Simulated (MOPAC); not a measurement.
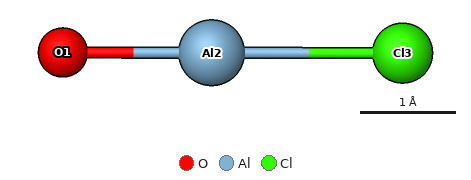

*The input geometry (ball-and-stick view, seen on its broad side; atoms are numbered from 1 in the order of the input). Sticks mark near contacts.*

**Run report: AlClO, property calculation (part 1 of 2)**

The run: property calculation of AlClO, SMILES [O]=[Al][Cl]. Method and program: PM6-DH2, closed shell, dispersion DH2, COSMO solvent water (MOPAC 23.2.5).

The geometry comes from this level: GFN2-xTB.

### The input (calc.mop)
```
PM6-DH2 ENPART VECTORS FOCK 1SCF EPS=78.4 CHARGE=0 DENSITY PI AUX(PRECISION=6) THREADS=1
job AlClO
[O]=[Al][Cl]
O      0.107470     1.694260     0.245960
Al     0.009340     0.147220     0.021380
Cl    -0.116820    -1.841490    -0.267330
```

Hardware: 1 thread of Arm Neoverse V1, 24 GiB of memory available, shared host.

Launch command:
```bash
mopac calc.mop
```

### Output
```
MOPAC v23.2.5
PM6-DH2 CALCULATION RESULTS

 *  PM6-DH2    - CORRECT DISPERSION AND HYDROGEN BOND TERMS USING PM6-DH2
 *
 *
 *
 *                 CHARGE ON SYSTEM = 0
 *
 *
 *
 *  EPS=78.4   - USE COSMO IMPLICIT SOLVATION MODEL
 *  1SCF       - DO 1 SCF AND THEN STOP
 *  THREADS=1  - MULTI-THREADING NOT USED
 *  AUX        - OUTPUT AUXILIARY INFORMATION
 *  ENPART     - ENERGY TO BE PARTITIONED INTO COMPONENTS
 *  VECTORS    - FINAL EIGENVECTORS TO BE PRINTED
 *  DENSITY    - FINAL DENSITY MATRIX TO BE PRINTED
 *  FOCK       - LAST FOCK MATRIX TO BE PRINTED
 *  PI         - BONDS MATRIX, SPLIT INTO SIGMA-PI-DELL COMPONENTS, TO BE PRINTED
PM6-DH2 ENPART VECTORS FOCK 1SCF EPS=78.4 CHARGE=0 DENSITY PI AUX(PRECISION=6) THREADS=1
 job AlClO
 [O]=[Al][Cl]
   ATOM   CHEMICAL          X               Y               Z
  NUMBER   SYMBOL      (ANGSTROMS)     (ANGSTROMS)     (ANGSTROMS)

     1       O          0.10747000  *   1.69426000  *   0.24596000  *
     2      Al          0.00934000  *   0.14722000  *   0.02138000  *
     3      Cl         -0.11682000  *  -1.84149000  *  -0.26733000  *

          CARTESIAN COORDINATES

    NO.       ATOM           X           Y           Z

     1         O          0.1075      1.6943      0.2460
     2        Al          0.0093      0.1472      0.0214
     3        Cl         -0.1168     -1.8415     -0.2673

           Empirical Formula: O Al Cl  =     3 atoms

      MOLECULAR POINT GROUP   :   C*v

      RHF CALCULATION, NO. OF DOUBLY OCCUPIED LEVELS = 8

          *********************************************
          *                                           *
          *                 WARNING                   *
          *                                           *
          *********************************************

          Dispersion parameters missing for Aluminum

          *********************************************
          *                                           *
          *              END OF WARNING               *
          *                                           *
          *********************************************

 -------------------------------------------------------------------------------
 PM6-DH2 ENPART VECTORS FOCK 1SCF EPS=78.4 CHARGE=0 DENSITY PI AUX(PRECISION=6) THREADS=1
 job AlClO
 [O]=[Al][Cl]

     1SCF WAS SPECIFIED, SO BFGS WAS NOT USED
     SCF FIELD WAS ACHIEVED

                              PM6-DH2 CALCULATION

          FINAL HEAT OF FORMATION =        -88.56117 KCAL/MOL =    -370.53995 KJ/MOL
          VAN DER WAALS AREA      =         97.21 SQUARE ANGSTROMS

          DIELECTRIC ENERGY       =         -0.68714 EV
          COSMO AREA              =         97.21 SQUARE ANGSTROMS
          COSMO VOLUME            =         83.63 CUBIC ANGSTROMS

          IONIZATION POTENTIAL    =         11.505640 EV
          HOMO LUMO ENERGIES (EV) =        -11.506  0.757
          NO. OF FILLED LEVELS    =          8
          MOLECULAR WEIGHT        =         78.4339         POINT GROUP:  C*v

          MOLECULAR DIMENSIONS (Angstroms)

            Atom       Atom       Distance
           Cl     3    O     1     3.57985
           Al     2    O     1     0.00001
            O     1   Cl     3     0.00000

          SCF CALCULATIONS        =          2

          WALL-CLOCK TIME         =      0.016 SECONDS
          COMPUTATION TIME        =      0.010 SECONDS

   ATOM   CHEMICAL          X               Y               Z
  NUMBER   SYMBOL      (ANGSTROMS)     (ANGSTROMS)     (ANGSTROMS)

     1       O          0.10747000  *   1.69426000  *   0.24596000  *
     2      Al          0.00934000  *   0.14722000  *   0.02138000  *
     3      Cl         -0.11682000  *  -1.84149000  *  -0.26733000  *

                             CARTESIAN COORDINATES

   1    O        0.107470000     1.694260000     0.245960000
   2   Al        0.009340000     0.147220000     0.021380000
   3   Cl       -0.116820000    -1.841490000    -0.267330000

           Empirical Formula: O Al Cl  =     3 atoms

      MOLECULAR POINT GROUP   :   C*v

                EIGENVECTORS

   Root No.       1         2         3         4         5         6         7         8

                 1 sig     2 sig     3 sig     4 sig     1 pi      1 pi      2 pi      2 pi

               -26.990   -25.849   -16.015   -14.051   -12.319   -12.309   -11.510   -11.506

  S   O    1    0.0361    0.9054   -0.1244    0.3377   -0.0001    0.0002   -0.0001   -0.0001
  Px  O    1   -0.0008   -0.0130   -0.0234    0.0434    0.1854    0.0124    0.9093    0.1649
  Py  O    1   -0.0126   -0.2045   -0.3696    0.6798   -0.0098   -0.0266   -0.0328   -0.1418
  Pz  O    1   -0.0019   -0.0297   -0.0540    0.0988   -0.0140    0.1841   -0.1717    0.9003
  S  Al    2    0.1216    0.1737    0.5694   -0.1702   -0.0000   -0.0003    0.0001   -0.0001
  Px Al    2   -0.0075    0.0197   -0.0106   -0.0252    0.2468    0.0165    0.2673    0.0485
  Py Al    2   -0.1183    0.3102   -0.1684   -0.3989   -0.0129   -0.0367   -0.0096   -0.0414
  Pz Al    2   -0.0171    0.0451   -0.0239   -0.0579   -0.0186    0.2443   -0.0504    0.2641
  x2 Al    2   -0.0475   -0.0721   -0.0266   -0.0271   -0.0049   -0.0065    0.0077    0.0129
  xz Al    2    0.0009    0.0013    0.0005    0.0005   -0.0060   -0.0031    0.0103    0.0069
  z2 Al    2   -0.0268   -0.0407   -0.0166   -0.0146    0.0008   -0.0106   -0.0037    0.0193
  yz Al    2    0.0138    0.0210    0.0077    0.0079    0.0035   -0.0414   -0.0151    0.0751
  xy Al    2    0.0060    0.0092    0.0034    0.0035   -0.0425   -0.0025    0.0774    0.0133
  S  Cl    3    0.9742   -0.0210   -0.1849   -0.0952   -0.0002   -0.0002    0.0001    0.0000
  Px Cl    3    0.0084   -0.0016    0.0423    0.0287    0.9457    0.0633   -0.2445   -0.0443
  Py Cl    3    0.1290   -0.0251    0.6659    0.4527   -0.0497   -0.1407    0.0085    0.0383
  Pz Cl    3    0.0190   -0.0036    0.0975    0.0652   -0.0713    0.9371    0.0462   -0.2420
  x2 Cl    3   -0.0065   -0.0052   -0.0297   -0.0005    0.0014    0.0019    0.0003    0.0005
  xz Cl    3    0.0001    0.0001    0.0006    0.0000    0.0017    0.0009    0.0004    0.0003
  z2 Cl    3   -0.0042   -0.0029   -0.0165   -0.0002   -0.0002    0.0031   -0.0002    0.0008
  yz Cl    3    0.0019    0.0015    0.0087    0.0001   -0.0010    0.0119   -0.0006    0.0031
  xy Cl    3    0.0008    0.0007    0.0038    0.0001    0.0122    0.0007    0.0032    0.0006

   Root No.       9        10        11        12        13        14        15

                 5 sig     3 pi      3 pi      6 sig     4 pi      4 pi      1 del

                 0.757     1.726     1.741     5.748    85.211    85.214    86.125

  S   O    1    0.0255    0.0000   -0.0002   -0.1990    0.0000   -0.0000   -0.0000
  Px  O    1    0.0201   -0.3188   -0.0110    0.0301   -0.0005    0.0500    0.0000
  Py  O    1    0.3282    0.0177    0.0442    0.4750   -0.0072   -0.0032   -0.0000
  Pz  O    1    0.0455    0.0135   -0.3158    0.0693    0.0496    0.0001    0.0000
  S  Al    2    0.7284   -0.0012   -0.0059    0.2623   -0.0005    0.0000   -0.0000
  Px Al    2   -0.0169    0.9268    0.0315    0.0490    0.0003   -0.0327    0.0000
  Py Al    2   -0.2927   -0.0528   -0.1329    0.7694    0.0047    0.0021   -0.0000
  Pz Al    2   -0.0352   -0.0395    0.9193    0.1115   -0.0325   -0.0001    0.0000
  x2 Al    2    0.0264   -0.0035   -0.0044    0.0374   -0.0877   -0.0783   -0.0131
  xz Al    2   -0.0005   -0.0041   -0.0019   -0.0007   -0.0378   -0.0899    0.7116
  z2 Al    2    0.0122    0.0003   -0.0072    0.0199   -0.1540   -0.0002    0.0000
  yz Al    2   -0.0079    0.0015   -0.0274   -0.0109   -0.5981    0.0048   -0.0452
  xy Al    2   -0.0034   -0.0282   -0.0007   -0.0048    0.0122   -0.6133   -0.1028
  S  Cl    3   -0.0532    0.0001    0.0005    0.0496    0.0001    0.0000   -0.0000
  Px Cl    3   -0.0326   -0.1810   -0.0059    0.0138    0.0004   -0.0399   -0.0000
  Py Cl    3   -0.5092    0.0110    0.0301    0.2188    0.0057    0.0025    0.0000
  Pz Cl    3   -0.0759    0.0078   -0.1788    0.0317   -0.0396   -0.0001   -0.0000
  x2 Cl    3   -0.0328    0.0033    0.0043    0.0031    0.1099    0.0974   -0.0125
  xz Cl    3    0.0006    0.0038    0.0018   -0.0001    0.0470    0.1110    0.6849
  z2 Cl    3   -0.0183   -0.0003    0.0069    0.0017    0.1910    0.0003    0.0000
  yz Cl    3    0.0098   -0.0014    0.0261   -0.0009    0.7437   -0.0059   -0.0434
  xy Cl    3    0.0042    0.0268    0.0006   -0.0004   -0.0152    0.7633   -0.0981

              NET ATOMIC CHARGES AND DIPOLE CONTRIBUTIONS

  ATOM NO.   TYPE          CHARGE      No. of ELECS.   s-Pop       p-Pop       d-Pop
    1          O          -0.784315        6.7843     1.90132     4.88299
    2         Al           0.993714        2.0063     0.79621     1.15163     0.05845
    3         Cl          -0.209399        7.2094     1.98554     5.22049     0.00337
 DIPOLE           X         Y         Z       TOTAL
 POINT-CHG.    -0.243    -3.828    -0.556     3.876
 HYBRID        -0.039    -0.605    -0.090     0.613
 SUM           -0.282    -4.433    -0.645     4.488
 FOCK MATRIX

               S  O  1   PX  O  1   PY  O  1   PZ  O  1    S Al  2   PX Al  2
 ------------------------------------------------------------------------------
  S  O    1 -22.013776
 PX  O    1  -0.003499  -9.598664
 PY  O    1  -0.050263   0.070047  -8.478502
 PZ  O    1  -0.007482   0.011229   0.165334  -9.577939
  S Al    2  -2.503911   0.433221   6.836139   0.994585  -5.761090
 PX Al    2  -0.423906  -4.046732   0.667511   0.096855   0.028594  -0.031596
 PY Al    2  -6.684333   0.667464   6.432268   1.527453   0.489231  -0.124329
 PZ Al    2  -0.970161   0.096835   1.527253  -3.864526   0.062311  -0.017453
 X2 Al    2   9.080013  -1.139143  -3.027563  -1.523268   0.685409   0.049124
 XZ Al    2  -0.167884  -1.071324   0.194001  -0.445291  -0.012606   0.164532
 Z2 Al    2   5.063800  -0.098296  -1.549062  -2.101681   0.693686  -0.053769
 YZ Al    2  -2.646733   0.193995   1.974816  -7.020400  -0.198027   0.006505
 XY Al    2  -1.156528  -7.380668   0.863000   0.194005  -0.087537   1.114374
  S Cl    3  -0.047120  -0.000130  -0.002503  -0.000459  -1.600551   0.151372
 PX Cl    3  -0.012950   0.189588  -0.022748  -0.003298  -0.331613  -2.288805
 PY Cl    3  -0.204236  -0.022418  -0.167268  -0.052074  -5.230259   0.518762
 PZ Cl    3  -0.029600  -0.003305  -0.052948   0.182800  -0.761263   0.075341
 X2 Cl    3   0.281215  -0.041906  -0.401145  -0.077080   4.007146  -0.408616
 XZ Cl    3  -0.005199  -0.018186   0.009813  -0.006794  -0.074139  -0.360724
 Z2 Cl    3   0.156816  -0.014047  -0.221254  -0.064719   2.234535  -0.046712
 YZ Cl    3  -0.081973   0.009819   0.135890  -0.107111  -1.168697   0.072606
 XY Cl    3  -0.035819  -0.125283   0.059386   0.009819  -0.510458  -2.484312

              PY Al  2   PZ Al  2   X2 Al  2   XZ Al  2   Z2 Al  2   YZ Al  2
```
